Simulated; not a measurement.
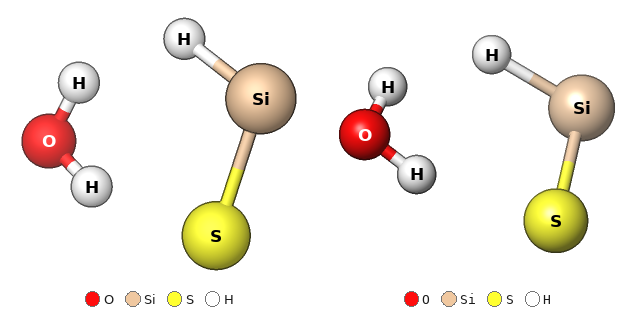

The picture comes from a calculation with the program.

Both panels show the same species.

Charge −1, singlet.

> Count the atoms of each element.

H₃OSSi⁻, 6 atoms: 3 hydrogen, 1 oxygen, 1 sulfur and 1 silicon. Judged by distances it falls into 2 fragments: H2O, HSSi.

> How many bonds of each kind are drawn?

2 O–H, 1 S–Si, 1 Si–H. Sticks follow a distance rule.

> Which point group does it belong to?

Cs.

Timing: the run behind this (6 atoms in its input) needed 45 s (wall time) on 2 threads of Arm Neoverse V2. The host was shared, and the program was a development build.
